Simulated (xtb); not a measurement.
# GFN1-xTB (alp 1, hydrogen mass 4 u, kpush 0.02, md dump 100 fs) run of BSi2NH5Cl (SMILES BN1[SiH2][SiH]1Cl)

We compute a short trajectory of BSi2NH5Cl. 

The calculation is run with xtb 6.7.1.

4 further runs of the same task are left out: 1 that didn't finish, 3 set aside as unsound or not needed.

## 1. Starting point

The species is BSi2NH5Cl (10 atoms), meant as a singlet with charge 0. SMILES: `BN1[SiH2][SiH]1Cl`. The shape was relaxed beforehand at GFN2-xTB. The run starts from this shape.

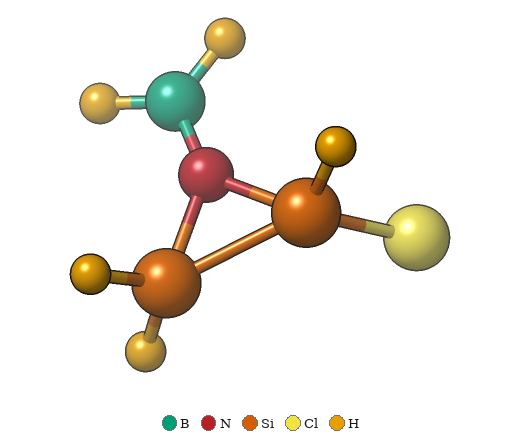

The structure, seen from a chosen angle (boron teal, nitrogen red, silicon orange, chlorine yellow, hydrogen amber).

## 2. Molecular dynamics at GFN1-xTB (alp 1, hydrogen mass 4 u, kpush 0.02, md dump 100 fs)

File detailed.inp:

```
$md
   temp=300
   time=1
   step=4
   dump=100
   hmass=4
   shake=2
   nvt=false
$metadyn
   kpush=0.02
   alp=1.0
$wall
   potential=logfermi
   sphere: 9.1, all
$end
```

File mol.json:

```json
{
 "schema_name": "qcschema_molecule",
 "schema_version": 2,
 "symbols": [
  "B",
  "N",
  "Si",
  "Si",
  "Cl",
  "H",
  "H",
  "H",
  "H",
  "H"
 ],
 "geometry": [
  -1.4261593,
  2.2412492,
  1.79977894,
  -0.18427097,
  0.38420211,
  0.4199236,
  0.40368141,
  -2.92002937,
  0.51313056,
  1.60942683,
  0.00620397,
  -2.39622942,
  -0.34217838,
  0.74011502,
  -5.58528776,
  -1.39221226,
  4.34170057,
  1.08342534,
  -2.49140169,
  1.67678801,
  3.66348354,
  -1.86821915,
  -4.48519693,
  0.30586729,
  1.99003846,
  -3.68165514,
  2.64287647,
  3.85833131,
  1.60005568,
  -2.44129939
 ],
 "molecular_charge": 0,
 "molecular_multiplicity": 1
}
```

Command:

```sh
$ xtb mol.json --gfn 1 --metadyn 10 --input detailed.inp | tee mol.out
```

Standard output:

```text
* xtb version 6.7.1
   ID    Z sym.   atoms
    1    5 B      1
    2    7 N      2
    3   14 Si     3, 4
    4   17 Cl     5
    5    1 H      6-10
spherical wallpotential with radius    4.8155131 Å

           -------------------------------------------------
          |                Calculation Setup                |
           -------------------------------------------------

          program call               : xtb mol.json --gfn 1 --metadyn 10 --input detailed.inp
          coordinate file            : mol.json
          omp threads                :                     1

           -------------------------------------------------
          |                 G F N 1 - x T B                 |
           -------------------------------------------------

      * Hamiltonian:
        H0-scaling (s, p, d)           1.850000    2.250000    2.000000
        zeta-weighting                 0.000000
      * Dispersion:
        s8                             2.400000
        a1                             0.630000
        a2                             5.000000
        s9                             0.000000
      * Repulsion:
        kExp                           1.500000
        rExp                           1.000000
      * Coulomb:
        alpha                          2.000000
        third order                    atomic
        anisotropic                    false
      * Halogen bond correction:
        rad-scale                      1.300000
        damping                        0.440000

          ...................................................
          :                      SETUP                      :
          :.................................................:
          :  # basis functions                  48          :
          :  # atomic orbitals                  45          :
          :  # shells                           23          :
          :  # electrons                        28          :
          :  # halogen bonds                     1          :
          :  max. iterations                   250          :
          :  Hamiltonian                  GFN1-xTB          :
          :  restarted?                      false          :
          :  GBSA solvation                  false          :
          :  PC potential                    false          :
          :  electronic temp.          300.0000000     K    :
          :  accuracy                    1.0000000          :
          :  -> integral cutoff          0.2500000E+02      :
          :  -> integral neglect         0.1000000E-07      :
          :  -> SCF convergence          0.1000000E-05 Eh   :
          :  -> wf. convergence          0.2000000E-04 e    :
          :  Broyden damping             0.4000000          :
          :  net charge                          0          :
          :  unpaired electrons                  0          :
          ...................................................

 iter      E             dE          RMSdq      gap      omega  full diag
   1    -15.4134695 -0.154135E+02  0.742E+00    3.70       0.0  T
   2    -15.4303411 -0.168716E-01  0.432E+00    3.71       1.0  T
   3    -15.4303059  0.352222E-04  0.937E-01    3.57       1.0  T
   4    -15.4341808 -0.387490E-02  0.344E-01    3.65       1.0  T
   5    -15.4343995 -0.218726E-03  0.105E-01    3.68       1.0  T
   6    -15.4344757 -0.761538E-04  0.427E-02    3.67       1.0  T
   7    -15.4344842 -0.855390E-05  0.154E-02    3.67       2.1  T
   8    -15.4344853 -0.108081E-05  0.235E-03    3.67      13.4  T
   9    -15.4344853 -0.806763E-08  0.146E-03    3.67      21.7  T
  10    -15.4344853 -0.107638E-07  0.293E-04    3.67     108.0  T
  11    -15.4344853 -0.416088E-09  0.111E-05    3.67    2854.3  T
  12    -15.4344853  0.461853E-13  0.383E-06    3.67    8251.9  T

   *** convergence criteria satisfied after 12 iterations ***

         #    Occupation            Energy/Eh            Energy/eV
      -------------------------------------------------------------
         1        2.0000           -0.9179276             -24.9781
       ...           ...                  ...                  ...
         8        2.0000           -0.4829941             -13.1429
         9        2.0000           -0.4724338             -12.8556
        10        2.0000           -0.4688301             -12.7575
        11        2.0000           -0.4604144             -12.5285
        12        2.0000           -0.4306627             -11.7189
        13        2.0000           -0.3992323             -10.8637
        14        2.0000           -0.3808352             -10.3631 (HOMO)
        15                         -0.2460573              -6.6956 (LUMO)
        16                         -0.2400769              -6.5328
        17                         -0.1835996              -4.9960
        18                         -0.1805487              -4.9130
        19                         -0.1546194              -4.2074
       ...                                ...                  ...
        45                          2.0122427              54.7559
      -------------------------------------------------------------
                  HL-Gap            0.1347779 Eh            3.6675 eV
             Fermi-level           -0.3134462 Eh           -8.5293 eV

 SCC (total)                   0 d,  0 h,  0 min,  0.013 sec
 SCC setup                      ...        0 min,  0.000 sec (  0.766%)
 Dispersion                     ...        0 min,  0.000 sec (  0.328%)
 classical contributions        ...        0 min,  0.000 sec (  0.190%)
 integral evaluation            ...        0 min,  0.004 sec ( 28.304%)
 iterations                     ...        0 min,  0.005 sec ( 35.803%)
 molecular gradient             ...        0 min,  0.004 sec ( 33.764%)
 printout                       ...        0 min,  0.000 sec (  0.756%)

         :::::::::::::::::::::::::::::::::::::::::::::::::::::
         ::                     SUMMARY                     ::
         :::::::::::::::::::::::::::::::::::::::::::::::::::::
         :: total energy             -15.309670071126 Eh    ::
         :: gradient norm              0.039383792093 Eh/a0 ::
         :: HOMO-LUMO gap              3.667493887981 eV    ::
         ::.................................................::
         :: SCC energy               -15.434485323099 Eh    ::
         :: -> electrostatic           0.019584806293 Eh    ::
         :: repulsion energy           0.129159702380 Eh    ::
         :: dispersion energy         -0.004344450408 Eh    ::
         :: halogen bond corr.         0.000000000000 Eh    ::
         :: add. restraining           0.000000000001 Eh    ::
         :: total charge               0.000000000000 e     ::
         :::::::::::::::::::::::::::::::::::::::::::::::::::::

           -------------------------------------------------
          |                Property Printout                |
           -------------------------------------------------

    * Orbital Energies and Occupations

         #    Occupation            Energy/Eh            Energy/eV
      -------------------------------------------------------------
         1        2.0000           -0.9179276             -24.9781
         2        2.0000           -0.7196654             -19.5831
         3        2.0000           -0.6080100             -16.5448
         4        2.0000           -0.5831157             -15.8674
         5        2.0000           -0.5299055             -14.4195
         6        2.0000           -0.4944917             -13.4558
         7        2.0000           -0.4886988             -13.2982
         8        2.0000           -0.4829941             -13.1429
         9        2.0000           -0.4724338             -12.8556
        10        2.0000           -0.4688301             -12.7575
        11        2.0000           -0.4604144             -12.5285
        12        2.0000           -0.4306627             -11.7189
        13        2.0000           -0.3992323             -10.8637
        14        2.0000           -0.3808352             -10.3631 (HOMO)
        15                         -0.2460573              -6.6956 (LUMO)
        16                         -0.2400769              -6.5328
        17                         -0.1835996              -4.9960
        18                         -0.1805487              -4.9130
        19                         -0.1546194              -4.2074
        20                         -0.1210510              -3.2940
        21                         -0.1046690              -2.8482
        22                         -0.0632998              -1.7225
        23                         -0.0605160              -1.6467
        24                         -0.0598535              -1.6287
        25                         -0.0551138              -1.4997
       ...                                ...                  ...
        45                          2.0122427              54.7559
      -------------------------------------------------------------
                  HL-Gap            0.1347779 Eh            3.6675 eV
             Fermi-level           -0.3134462 Eh           -8.5293 eV

  Mulliken/CM5 charges         n(s)   n(p)   n(d)
     1B     0.28057  0.07228   0.932  1.788  0.000
     2N    -0.38337 -0.48551   1.486  3.897  0.000
     3Si    0.27645  0.14204   1.282  1.822  0.619
     4Si    0.30486  0.20604   1.206  1.645  0.843
     5Cl   -0.08253 -0.03440   1.886  5.202 -0.005
     6H    -0.11025  0.00481   1.110  0.000  0.000
     7H    -0.11109  0.00400   1.111  0.000  0.000
     8H    -0.05872  0.02876   1.059  0.000  0.000
     9H    -0.06253  0.02551   1.063  0.000  0.000
    10H    -0.05339  0.03648   1.053  0.000  0.000

Wiberg/Mayer (AO) data.
largest (>0.10) Wiberg bond orders for each atom

 ---------------------------------------------------------------------------
     #   Z sym  total        # sym  WBO       # sym  WBO       # sym  WBO
 ---------------------------------------------------------------------------
     1   5 B    3.305 --     2 N    1.217     6 H    0.963     7 H    0.962
     2   7 N    3.475 --     1 B    1.217     3 Si   1.138     4 Si   1.040
     3  14 Si   4.190 --     2 N    1.138     4 Si   1.034     9 H    0.913
                             8 H    0.909
     4  14 Si   4.551 --     5 Cl   1.415     2 N    1.040     3 Si   1.034
                            10 H    0.903
     5  17 Cl   1.514 --     4 Si   1.415
     6   1 H    0.995 --     1 B    0.963
     7   1 H    0.995 --     1 B    0.962
     8   1 H    0.995 --     3 Si   0.909
     9   1 H    0.994 --     3 Si   0.913
    10   1 H    0.998 --     4 Si   0.903
 ---------------------------------------------------------------------------

Topologies differ in total number of bonds
Writing topology from bond orders to xtbtopo.mol

 dipole moment from electron density (au)
     X       Y       Z
   0.5694  -0.7149  -0.0144  total (Debye):    2.323

           -------------------------------------------------
          | TOTAL ENERGY              -15.309670071126 Eh   |
          | GRADIENT NORM               0.039383792093 Eh/α |
          | HOMO-LUMO GAP               3.667493887981 eV   |
           -------------------------------------------------
           -------------------------------------------------
          |                  Meta Dynamics                  |
           -------------------------------------------------
 init_shake: metal bond            1           2 not constrained
 init_shake: metal bond            1           6 not constrained
 init_shake: metal bond            1           7 not constrained
 trajectories on xtb.trj or xtb.trj.<n>

 MD time /ps        :    1.00
 dt /fs             :    4.00
 SCC accuracy       :    2.00
 temperature /K     :  300.00
 max steps          :   250
 block length (av.) :  1250
 dumpstep(trj) /fs  :  100.00    25
 dumpstep(coords)/fs: 1000.00   250
 H atoms mass (amu) :     4
 # deg. of freedom  :    23
 SHAKE on. # bonds  :           7  all: T
 --- metadynamics parameter ---
 kpush  :    0.020
 alpha  :    1.000
 update :      10
         time (ps)    <Epot>      Ekin   <T>   T     Etot       error
      0    0.00      0.00000   0.0546    0.    0.   -15.25474   -0.0003
    200    0.80    -15.21373   0.0251  528.  689.   -15.27122    0.0008
 average properties
 Epot               :  -15.229042533485369
 Epot (accurate SCC):  -15.289671091790465
 Ekin               :   1.9731433674208921E-002
 Etot               :  -15.209311099811162
 T                  :   541.79998527849557
 normal exit of md()

------------------------------------------------------------------------
------------------------------------------------------------------------
 total:
 * wall-time:     0 d,  0 h,  0 min,  2.233 sec
 *  cpu-time:     0 d,  0 h,  0 min,  2.233 sec
 * ratio c/w:     1.000 speedup
 SCF:
 * wall-time:     0 d,  0 h,  0 min,  0.013 sec
 *  cpu-time:     0 d,  0 h,  0 min,  0.013 sec
 * ratio c/w:     1.000 speedup
 MD:
 * wall-time:     0 d,  0 h,  0 min,  2.213 sec
 *  cpu-time:     0 d,  0 h,  0 min,  2.213 sec
 * ratio c/w:     1.000 speedup
```

Standard error:

```text
normal termination of xtb
```

Run time: 2.3 s. Hardware: 1 thread of Intel Xeon 6975P-C (Granite Rapids), shared host.

The path in brief:

```csv
step,potential energy change (eV)
0,0.0000
1,0.5944
2,0.6138
3,0.6305
4,0.5262
5,0.6010
6,0.3473
7,0.7261
8,0.3557
9,0.6325
```

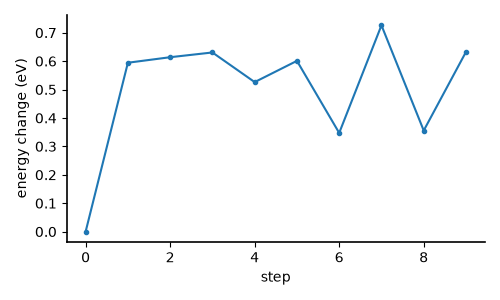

Energy along the run.

## 3. Outcome

At GFN1-xTB (alp 1, hydrogen mass 4 u, kpush 0.02, md dump 100 fs):

```
                          quantity         value
potential energy of the last frame  -15.28613 Eh
```
